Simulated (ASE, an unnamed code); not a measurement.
# A ladder of settings on random fluorite-type alloy of CaF2 and CdF2 (96 atoms), part 2 of 3

One fixed geometry of random fluorite-type alloy of CaF2 and CdF2 (96 atoms) is solved on a ladder of settings. A setting counts as converged where the r.m.s. difference of forces stays under 1 % of the r.m.s. force.

unnamed code; Kohn-Sham DFT, PBE, PAW (set soft_2), plane waves.

The cell: 20 Ca, 64 F and 12 Cd. The host structure and its lattice constant were typed by rule, without a check against the phase diagram. Only the Γ point is sampled in the main run, in a cell whose shortest periodic width is 11 Å.

So far. Step 3 (Own harder PAW set (1050 eV)): Forces differ from the reference by 2.1 meV/Å r.m.s., 0.26 % of their size. It took 54 s and 13 cycles; the reference's time can't be set against it, since the two runs asked for unlike analyses. Step 4 (Cutoff 500 eV): Forces differ from the reference by 0.44 meV/Å r.m.s., 0.055 % of their size, well within a tolerance of 1 %; the energy by -2.9 meV/atom.

## Step 5: Accuracy low

The program's preset is set to low. The cutoff stays at 420 eV, so this doesn't test the plane-wave basis.

input.yaml

```yaml
crystal:
  lattice:
    - [10.8712, 0.0, 0.0]
    - [0.0, 10.8712, 0.0]
    - [0.0, 0.0, 10.8712]
  atoms:
    [... the 96 atom lines of step 2 ...]
kpoints:
  mp_grid: { grid: [1, 1, 1] }
hamiltonian:
  xc: pbe
scf:
  occupations: { method: fixed }
output:
  forces: true
  stress: true
  populations: true
  dos:
    method: { smearing: { sigma: 0.1 } }
    de: 0.1
    projected: { site_lists: { Ca: [Ca], Cd: [Cd], F: [F] } }
  eigenvalues: true
accuracy: low
```

Run with:

```
$ dft run input.yaml --threads 8 --pin off --max-ram 15872MiB --backend cpu --events-out ev --progress --plain --runs-dir out
```

Numbers of over 12 decimals in the logs are rounded to 6 here.

Log:

```text
[...]
Crystal: 96 atoms, lattice volume = 1284.791 Å³
Basis set: ecut = 420 eV, 25269 PW (Γ), exchange–correlation on 150×150×150 points (8 copies of the dense FFT grid, shifted against one another)
Bands: 540, of which v1, the nominal top of the filled ones, is band 444 counted from 1 (443 counted from 0)
Symmetry: 1 space group operations
[...]
k-points: 1
[...]
SCF iter   1: F=—  HF=-187253.755286 eV  |F-HF|=—  |Δ(HF+E_count)|=         —  Δρ=1.32e-3  dr2=2.19e-2  ethr=1.77e-3  ⟨swp⟩=5.0  Hψ=1704  notcnv=0  defer=93
[...]
SCF iter   9: F=-187253.758297 eV  HF=-187253.758297 eV  |F-HF|=1.04e-8  |Δ(HF+E_count)|=   5.19e-8  Δρ=1.32e-6  dr2=1.42e-8  ethr=1.13e-11  ⟨swp⟩=4.0  Hψ=1541  notcnv=0
SCF 1 converged in 9 iterations: F = -187253.758297 eV  dr2 = 1.42e-8
[...]
SCF converged after 9 iterations
Free energy (F): -187253.758297 eV
[...]
Internal energy: -187253.758297 eV  (E = F + TS)
E sigma→0 (E₀):  -187253.758297 eV
Fermi energy:    5.085429 eV
[...]
--- Forces (eV/Å), atoms counted from 1 ---
  atom   1  Ca     0.11332484    -0.13196404     0.39059268
  atom   2  F     -0.05209952     0.58527564     0.22747295
  atom   3  F      0.50568844    -0.00234314     0.49625707
  atom   4  Ca     0.89473419     0.86266079     0.50243903
  atom   5  F     -1.07526719     0.04655374    -0.24686002
  atom   6  F      0.69141833    -0.07912459    -2.10555203
  atom   7  Ca    -0.81895745    -0.57211822     0.71179914
  atom   8  F     -1.63428362    -0.81417445     1.82206524
  atom   9  F     -0.18803894    -0.57770122    -0.16786024
  atom  10  Ca    -0.99493193    -0.06286752     2.10984890
  atom  11  F      0.40441653     0.40525670    -0.40913911
  atom  12  F      0.75424655     1.07965933    -0.64360214
  atom  13  Ca    -1.01541527    -1.54262542     0.50683324
  atom  14  F     -0.31128644     0.23710964     0.26536911
[...]
atom  95  F      0.42873225     0.03197186     0.69133343
  atom  96  F     -0.38477575     0.22767384     0.00938584
  max |Σ_I F_I| component: 8.70e-5 eV/Å
--- Stress (GPa, compression-positive) ---
        6.280053       0.310835      -0.253286
        0.310835       6.237818      -0.743063
       -0.253286      -0.743063       6.021455
  P = ⅓ Tr σ = 6.1798 GPa (61.798 kbar)
--- Band table (eV) ---
[...]
--- Löwdin populations: 96 sites ---
  site symbol       q [e]
     0     Ca      8.2630
     1      F      7.7679
     2      F      7.7515
[...]
95      F      7.7157
  spilling = 0.006604 (of n_electrons = 888.000000)
```

Wall time 14 s (8 threads of Arm Neoverse V2, shared host); peak memory 2.1 GiB.

Forces differ from the reference by 0 meV/Å r.m.s., 1.0e-4 % of their size. The change had no effect here: energy, forces and cycles are those of the reference.

## Step 6: K-mesh 2×2×2

Large cells are often run on few k-points; this run checks whether the reference had enough.

input.yaml, the sections that differ from step 5:

```yaml
kpoints:
  mp_grid: { grid: [2, 2, 2] }
output:
  forces: true
  stress: true
  populations: true
  dos:
    method: { smearing: { sigma: 0.08 } }
    de: 0.1
    projected: { site_lists: { Ca: [Ca], Cd: [Cd], F: [F] } }
  eigenvalues: true
# crystal, hamiltonian, scf: as in step 5
# accuracy: removed
```

Log:

```text
[...]
Crystal: 96 atoms, lattice volume = 1284.791 Å³
Basis set: ecut = 420 eV, 25269 PW (Γ), exchange–correlation on 150×150×150 points (8 copies of the dense FFT grid, shifted against one another)
Bands: 540, of which v1, the nominal top of the filled ones, is band 444 counted from 1 (443 counted from 0)
Symmetry: 1 space group operations
[...]
k-points: 8
[...]
SCF iter   1: F=—  HF=-187253.895825 eV  |F-HF|=—  |Δ(HF+E_count)|=         —  Δρ=1.24e-3  dr2=2.06e-2  ethr=1.77e-3  ⟨swp⟩=5.0  Hψ=13606  notcnv=0  defer=751
[...]
SCF iter   8: F=—  HF=-187253.898260 eV  |F-HF|=—  |Δ(HF+E_count)|=   8.91e-7  Δρ=4.47e-6  dr2=1.74e-7  ethr=1.13e-11  ⟨swp⟩=15.0  Hψ=27004  notcnv=0
SCF iter   9: F=-187253.898260 eV  HF=-187253.898260 eV  |F-HF|=8.96e-9  |Δ(HF+E_count)|=   5.10e-8  Δρ=1.38e-6  dr2=1.51e-8  ethr=1.13e-11  ⟨swp⟩=4.5  Hψ=12819  notcnv=0
SCF 1 converged in 9 iterations: F = -187253.898260 eV  dr2 = 1.51e-8
[...]
SCF converged after 9 iterations
Free energy (F): -187253.898260 eV
[...]
Internal energy: -187253.898260 eV  (E = F + TS)
E sigma→0 (E₀):  -187253.898260 eV
Fermi energy:    5.080548 eV
[...]
Σ components = -187253.898260   (vs F -187253.898260, Δ=0.00e0)
--- Forces (eV/Å), atoms counted from 1 ---
  atom   1  Ca     0.11204678    -0.13055950     0.38714111
  atom   2  F     -0.05244056     0.58427419     0.22818724
  atom   3  F      0.50601094    -0.00505688     0.49706813
  atom   4  Ca     0.89557486     0.86414243     0.50663859
[...]
atom  96  F     -0.38562598     0.22773923     0.00671956
  max |Σ_I F_I| component: 9.02e-5 eV/Å
--- Stress (GPa, compression-positive) ---
        6.245278       0.309631      -0.254075
        0.309631       6.202932      -0.743700
       -0.254075      -0.743700       5.985927
  P = ⅓ Tr σ = 6.1447 GPa (61.447 kbar)
--- Band table (eV; the first three rows and the last of 8) ---
[...]
--- Löwdin populations: 96 sites ---
  site symbol       q [e]
     0     Ca      8.2640
     1      F      7.7674
     2      F      7.7510
[...]
95      F      7.7153
  spilling = 0.006606 (of n_electrons = 888.000000)
```

The job ended after 2.3 min (8 threads; peak memory 11 GiB; 18 min of CPU time).

The program notes that it cut back its work space to fit the memory limit.

Forces differ from the reference by 2.1 meV/Å r.m.s., 0.27 % of their size, well within a tolerance of 1 %; the energy by -1.5 meV/atom, the pressure by -0.035 GPa and the gap by +0.0054 eV. It took 2.3 min and 9 cycles; the reference's time can't be set against it, since the two runs asked for unlike analyses.

## Step 7: Dispersion D3(BJ)

Semilocal functionals miss long-range dispersion, so a term for it is added. Such a term doesn't depend on the density, so the levels stay.

This step: Kohn-Sham DFT, PBE+D3(BJ), PAW (set soft_2), plane waves (unnamed code).

input.yaml, the sections that differ from step 6:

```yaml
kpoints:
  mp_grid: { grid: [1, 1, 1] }
hamiltonian:
  xc: pbe
  dispersion: d3bj
output:
  forces: true
  stress: true
  populations: true
  dos:
    method: { smearing: { sigma: 0.1 } }
    de: 0.1
    projected: { site_lists: { Ca: [Ca], Cd: [Cd], F: [F] } }
  eigenvalues: true
# crystal, scf: as in step 6
```

Log:

```text
[...]
Crystal: 96 atoms, lattice volume = 1284.791 Å³
Basis set: ecut = 420 eV, 25269 PW (Γ), exchange–correlation on 150×150×150 points (8 copies of the dense FFT grid, shifted against one another)
Bands: 540, of which v1, the nominal top of the filled ones, is band 444 counted from 1 (443 counted from 0)
Symmetry: 1 space group operations
[...]
k-points: 1
[...]
SCF iter   1: F=—  HF=-187269.129169 eV  |F-HF|=—  |Δ(HF+E_count)|=         —  Δρ=1.32e-3  dr2=2.19e-2  ethr=1.77e-3  ⟨swp⟩=5.0  Hψ=1704  notcnv=0  defer=93
[...]
SCF iter   8: F=—  HF=-187269.132180 eV  |F-HF|=—  |Δ(HF+E_count)|=   8.68e-7  Δρ=4.60e-6  dr2=1.81e-7  ethr=1.13e-11  ⟨swp⟩=15.0  Hψ=3338  notcnv=0
SCF iter   9: F=-187269.132180 eV  HF=-187269.132180 eV  |F-HF|=1.04e-8  |Δ(HF+E_count)|=   5.20e-8  Δρ=1.32e-6  dr2=1.42e-8  ethr=1.13e-11  ⟨swp⟩=4.0  Hψ=1541  notcnv=0
SCF 1 converged in 9 iterations: F = -187269.132180 eV  dr2 = 1.42e-8
[...]
SCF converged after 9 iterations
Free energy (F): -187269.132180 eV
[...]
Internal energy: -187269.132180 eV  (E = F + TS)
E sigma→0 (E₀):  -187269.132180 eV
Fermi energy:    5.085429 eV
[...]
Σ components = -187269.132180   (vs F -187269.132180, Δ=0.00e0)
--- Forces (eV/Å), atoms counted from 1 ---
  atom   1  Ca     0.11186974    -0.13730579     0.38519023
  atom   2  F     -0.05176248     0.58583985     0.22576204
  atom   3  F      0.50604616    -0.00238729     0.49600704
  atom   4  Ca     0.89686406     0.86940500     0.49992847
[...]
atom  96  F     -0.38524058     0.22920774     0.01037750
  max |Σ_I F_I| component: 8.70e-5 eV/Å
--- Stress (GPa, compression-positive) ---
        4.346343       0.311750      -0.253359
        0.311750       4.303729      -0.742179
       -0.253359      -0.742179       4.085127
  P = ⅓ Tr σ = 4.2451 GPa (42.451 kbar)
--- Band table (eV) ---
[...]
--- Löwdin populations: 96 sites ---
  site symbol       q [e]
     0     Ca      8.2630
     1      F      7.7679
     2      F      7.7515
[...]
95      F      7.7157
  spilling = 0.006604 (of n_electrons = 888.000000)
```

Run time: 14 s. Hardware: 8 threads; peak memory 2.1 GiB; 1.7 min of CPU time.

Forces differ from the reference by 2.3 meV/Å r.m.s., 0.28 % of their size; the pressure by -1.9 GPa.

## Step 8: Functional HSE06

HSE06 mixes in a quarter of exact exchange at short range, which counters self-interaction, at a higher cost.

This step: Kohn-Sham DFT, HSE06, PAW (set soft_2), plane waves (unnamed code).

Changes to input.yaml since step 7:

```diff
@@ -10,4 +10,3 @@
 hamiltonian:
-  xc: pbe
-  dispersion: d3bj
+  xc: hse06
 scf:
```

Log:

```text
Warning: output.stress: scf.convergence.dr2_threshold = 1e-7 eV (the SCF's general default) is looser than the 1.6e-9 eV advised for a printed stress (1e-10 eV for each atom of the cell: 96, of which 16 are counted). What an SCF threshold leaves in a stress goes as its square root, and in the free energy as the threshold itself, and one threshold admits the most on a small cell: [...]
Warning: output.stress: scf.exx.energy_threshold = 1e-6 eV is looser than the 1.6e-7 eV advised for a stress under a hybrid functional (1e-8 eV for each atom of the cell: 96, of which 16 are counted). Every SCF of the exchange loop can meet its threshold on dr2 while the loop round them stops early: [...]
exact exchange: scf.exx.singularity resolves to wigner_seitz, which cuts the screened interaction at the faces of the exchange supercell's Wigner-Seitz cell, so that each pair interacts once, at the shortest of its separations (the periodic images that this leaves out come, [...]
[...]
davidson cushion auto → on  (no smearing: the cushion is to keep the highest requested band from converging to the state above it; pin scf.eigensolver.cushion to override)
Crystal: 96 atoms, lattice volume = 1284.791 Å³
Basis set: ecut = 420 eV, 25269 PW (Γ), exchange–correlation on 150×150×150 points (8 copies of the dense FFT grid, shifted against one another)
Bands: 540, of which v1, the nominal top of the filled ones, is band 444 counted from 1 (443 counted from 0)
Symmetry: 1 space group operations
[...]
k-points: 1
[...]
SCF iter   1: F=—  HF=-187253.723646 eV  |F-HF|=—  |Δ(HF+E_count)|=         —  Δρ=1.43e-3  dr2=2.32e-2  ethr=1.77e-3  ⟨swp⟩=10.0  Hψ=2809  notcnv=0
[...]
SCF iter   3: F=-187253.746582 eV  HF=-187253.745374 eV  |F-HF|=1.21e-3  |Δ(HF+E_count)|=   5.23e-5  Δρ=3.59e-4  dr2=6.32e-4  ethr=7.20e-8  ⟨swp⟩=2.0  Hψ=2666  notcnv=0
SCF 1 stopped early in 3 iterations: F = -187253.746582 eV  dr2 = 6.32e-4
[...]
Exchange kernel: α = 0.2500, screened, ω = 0.2079 Å⁻¹, Wigner–Seitz truncation, v(0) = 943.3555 eV·Å³, q-mesh 1×1×1, nearest image of the exchange supercell L = 10.87 Å, pair-density grid 54×54×54, without the augmentation charges, whose exchange is taken in its separable form (sized by the pseudopotential files, [...]
Frozen-core exchange: fock
SCF iter   1: F=—  HF=-187306.647907 eV  |F-HF|=—  |Δ(HF+E_count)|=         —  Δρ=1.07e-2  dr2=1.66e0  ethr=7.12e-7  ⟨swp⟩=9.0  Hψ=2956  notcnv=0
[...]
SCF iter   6: F=—  HF=-187306.439379 eV  |F-HF|=—  |Δ(HF+E_count)|=   1.28e-2  Δρ=6.30e-4  dr2=3.35e-3  ethr=1.37e-8  ⟨swp⟩=5.0  Hψ=2202  notcnv=0
SCF iter   7: F=-187306.438248 eV  HF=-187306.438253 eV  |F-HF|=5.12e-6  |Δ(HF+E_count)|=   1.13e-3  Δρ=4.83e-5  dr2=4.32e-5  ethr=1.37e-8  ⟨swp⟩=4.0  Hψ=1990  notcnv=0
SCF 2 stopped early in 7 iterations: F = -187306.438248 eV  dr2 = 4.32e-5
  Residual-converged pass: ⟨swp⟩=3.0  Hψ=1414  notcnv=0  max |occ|·‖R‖ = 4.5e-6 eV (tolerance 6.7e-6 eV)  dr2=4.32e-5  dr2_onsite=1.74e-6  max |Δocc| = 0.0e0
[...]
hybrid outer 1: dexx = +3.808e-1 eV, tail = 6.22e-4 eV
[...]
Frozen-core exchange: fock
SCF iter   1: F=—  HF=-187306.437623 eV  |F-HF|=—  |Δ(HF+E_count)|=         —  Δρ=1.00e-4  dr2=7.77e-5  ethr=3.51e-7  ⟨swp⟩=5.0  Hψ=1517  notcnv=0
[...]
SCF iter   5: F=—  HF=-187306.437606 eV  |F-HF|=—  |Δ(HF+E_count)|=   1.79e-7  Δρ=2.86e-6  dr2=6.43e-8  ethr=2.18e-11 (applied; sched 4.16e-12)  ⟨swp⟩=10.0  Hψ=1700  notcnv=0
SCF iter   6: F=-187306.437606 eV  HF=-187306.437606 eV  |F-HF|=5.53e-9  |Δ(HF+E_count)|=   1.87e-8  Δρ=8.78e-7  dr2=5.96e-9  ethr=2.73e-11 (applied; sched 4.16e-12)  ⟨swp⟩=3.0  Hψ=1223  notcnv=0
SCF 3 converged in 6 iterations: F = -187306.437606 eV  dr2 = 5.96e-9
[...]
hybrid outer 2: dexx = +8.846e-6 eV, tail = 1.60e-7 eV, Δε = 3.72e-3 eV (about 6.53e-5 eV left of the loop's levels), ΔF = 7.83e-3 eV/Å (tail 6.39e-4)
[...]
Frozen-core exchange: fock
SCF iter   1: F=—  HF=-187306.437607 eV  |F-HF|=—  |Δ(HF+E_count)|=         —  Δρ=2.02e-6  dr2=1.75e-8  ethr=8.98e-11  ⟨swp⟩=9.0  Hψ=1579  notcnv=0
[...]
SCF iter   2: F=-187306.437607 eV  HF=-187306.437607 eV  |F-HF|=8.73e-10  |Δ(HF+E_count)|=   5.24e-9  Δρ=4.73e-7  dr2=1.39e-9  ethr=2.65e-11 (applied; sched 1.90e-12)  ⟨swp⟩=2.0  Hψ=1188  notcnv=0
SCF 4 converged in 2 iterations: F = -187306.437607 eV  dr2 = 1.39e-9
[...]
the search or the solves at the SCF's close seem to have found levels that the self-consistency loop had missed (the run counts 1). By its estimate they hold under 1e-12 electrons; where the run keeps them, the occupations were computed again with them
hybrid SCF converged: 3 outer / 15 inner (+3 warm-up), last move |dexx| = 3.08e-9 eV, tail = 3.08e-9 eV
Stability not checked: this state was not tested for a lower state beside it, because the functional holds exact exchange (a hybrid, or Hartree-Fock), whose exchange loop this test does not read (fock_operator; see scf.lower_state_search)
Free energy (F): -187306.437607 eV
Frozen-core exchange: fock
[...]
Internal energy: -187306.437607 eV  (E = F + TS)
E sigma→0 (E₀):  -187306.437607 eV
Fermi energy:    3.559099 eV
[...]
Σ components = -187306.437607   (vs F -187306.437607, Δ=0.00e0)
--- Forces (eV/Å), atoms counted from 1 ---
  atom   1  Ca     0.15679396    -0.15182452     0.44376937
  atom   2  F     -0.05725013     0.58679119     0.22146113
  atom   3  F      0.48982705     0.02317261     0.50566354
  atom   4  Ca     0.90914477     0.86015461     0.46278595
[...]
atom  96  F     -0.40585631     0.24741988     0.12805601
  max |Σ_I F_I| component: 2.65e-4 eV/Å
--- Stress (GPa, compression-positive) ---
        3.736073       0.314964      -0.248730
        0.314964       3.711278      -0.739546
       -0.248730      -0.739546       3.471054
  P = ⅓ Tr σ = 3.6395 GPa (36.395 kbar)
--- Band table (eV) ---
[...]
--- Löwdin populations: 96 sites ---
  site symbol       q [e]
     0     Ca      8.2478
     1      F      7.7938
     2      F      7.7814
[...]
95      F      7.7519
  spilling = 0.005660 (of n_electrons = 888.000000)
```

Elapsed: 4.7 min, on 8 threads; peak memory 5.1 GiB; 36 min of CPU time.

The program notes that the exchange threshold is loose for the stress and the SCF threshold is loose for the stress.

Forces differ from the reference by 48 meV/Å r.m.s., 5.9 % of their size; the pressure by -2.5 GPa and the gap by +2.0 eV. It took 4.7 min and 18 cycles; the reference's time can't be set against it, since the two runs asked for unlike analyses.

Read from the output:

```
free energy                                      : -187306.4376 eV
free energy per atom                             : -1951.1087 eV/atom
SCF cycles                                       : 18
pressure                                         : 3.639 GPa
r.m.s. force component                           : 0.8032 eV/Å
longest force                                    : 4.178 eV/Å
Fermi energy                                     : 3.559 eV
gap (highest filled to lowest empty level) : 5.849 eV
spilling of the projection                       : 0.00566
```

Length of the force by element:

```csv
element,coordination,atoms,mean length of the force (eV/Å),spread,least,most
Ca,all,20,1.50,0.789,0.494,4.18
Cd,all,12,1.34,0.459,0.712,2.14
F,all,64,1.09,0.657,0.166,3.91
```

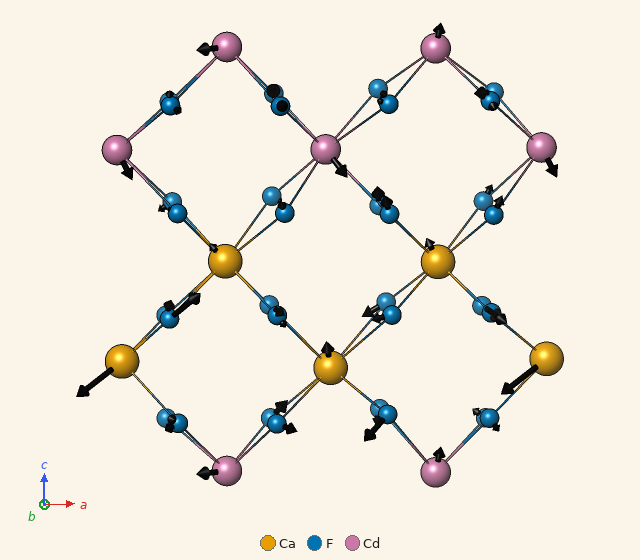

Forces as arrows; the longest in the cell is 4.18 eV/Å. Drawn is a slice 4 Å thick, seen along the normal of the ac plane.

Löwdin charges by element (they lack the spilled electrons, 0.052 e an atom on average):

```csv
element,coordination,atoms,mean charge (e),spread,least,most
Ca,all,20,1.75,0.0024,1.75,1.76
Cd,all,12,1.62,0.0023,1.62,1.62
F,all,64,-0.774,0.0127,-0.794,-0.742
```

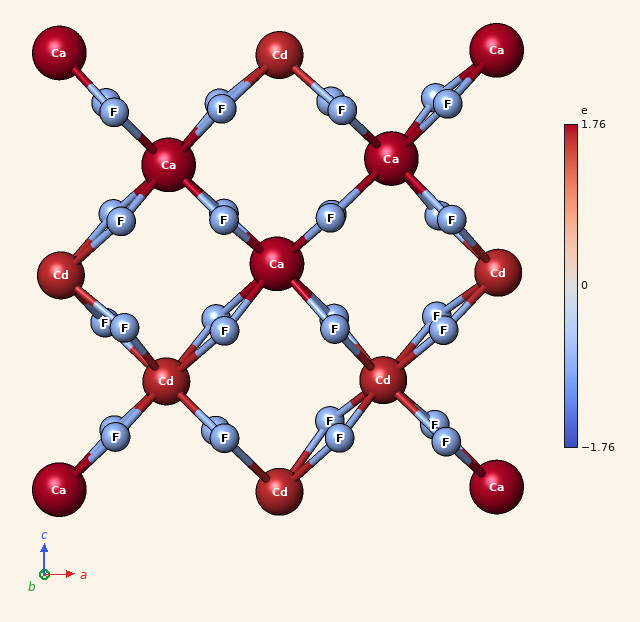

Atoms coloured by Löwdin charge. Drawn is a slice 4 Å thick, seen along the normal of the ac plane.

Charge against the make-up of the first shell:

```csv
Ca neighbours of F,atoms,mean charge (e)
0,1,-0.742
1,7,-0.752
2,23,-0.768
3,25,-0.78
4,8,-0.793
```

States in the cell by windows of 1 eV, zero at the Fermi level; the larger projections on atomic orbitals stand beside the total:

```csv
from (eV),to (eV),total,F p,Cd d
-14,-7,0.0,0.0,0.0
-7,-6,34.2,5.6,28.4
-6,-5,81.4,9.6,71.2
-5,-4,12.2,6.4,4.8
-4,-3,57.6,51.2,2.7
-3,-2,123.4,114.5,4.3
-2,-1,119.2,111.9,4.6
-1,0,73.8,69.6,3.3
0,1,2.2,2.1,0.1
1,5,0.0,0.0,0.0
```

With fixed occupations the program's Fermi level is the highest filled level; weight inside the gap is the broadening of levels at its edges.

Between -26 and -14 eV lie 248 more states.

The stored curve holds about 752 of the 888 electrons; the rest, give or take the few that broadening carries across the Fermi level, lie in deeper levels below its range.

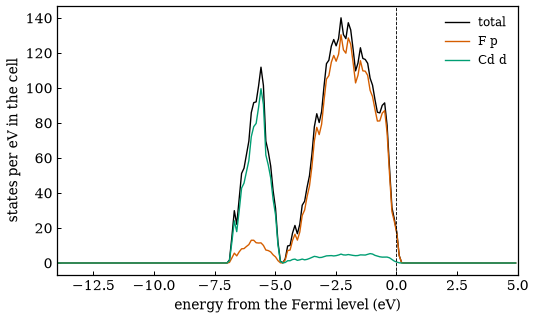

Total and projected density of states, with the broadening of the input.

The levels nearest the highest filled one (over half full), pooled over k-points and spins:

```csv
level less the highest filled one (eV),occupation
-0.312,2
-0.296,2
-0.218,2
-0.157,2
-0.0627,2
0,2
5.85,0
7.16,0
7.27,0
7.62,0
7.91,0
7.99,0
```

## Step 9: What each setting buys

Differences are against the plane-wave reference (Kohn-Sham DFT, PBE, PAW (set soft_2), plane waves), whose r.m.s. force component is 0.800 eV/Å. Energies are set beside the reference only for runs with its functional, potentials and electron count. The program adds a Pulay correction for the finite basis to its stress, so pressure follows the cutoff otherwise than in a code without one. Times are for 8 threads of Arm Neoverse V2, shared host. The reference's time includes grids, which some other runs skip.

```csv
run,"Δ force, r.m.s. (meV/Å)",share of r.m.s. force (%),Δ energy (meV/atom),Δ pressure (GPa),Δ gap (eV),cycles,time,host memory (GiB)
reference,-,-,-,-,-,9,15 s,2.1
own harder PAW set (1050 eV),2.06,0.258,-,-0.014,-0.0027,13,54 s,6.7
cutoff 500 eV,0.437,0.0546,-2.93,0,5.0e-4,9,17 s,2.5
accuracy low,0,1.0e-4,0,0,0,9,14 s,2.1
k-mesh 2×2×2,2.12,0.266,-1.46,-0.0351,0.0054,9,2.3 min,11
dispersion D3(BJ),2.26,0.282,-,-1.93,0,9,14 s,2.1
functional HSE06,47.5,5.94,-,-2.54,2.04,18,4.7 min,5.1
```

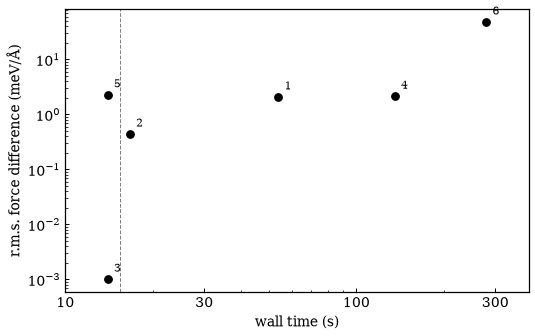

Force difference from the reference against wall time; the dashed line marks the reference's time. Points: 1 own harder PAW set (1050 eV); 2 cutoff 500 eV; 3 accuracy low; 4 k-mesh 2×2×2; 5 dispersion D3(BJ); 6 functional HSE06.

(Part 2 of 3 ends here.)

[Logs are printed without paths, hosts, clocks, repeated set-up lines and the standing remarks that a program may print on its own settings, such as how far it seeks lower states.]

[Hosts, paths, dates, database ids (printed as entryN), source tags and the programs' standing remarks are cut or masked in the printed files.]
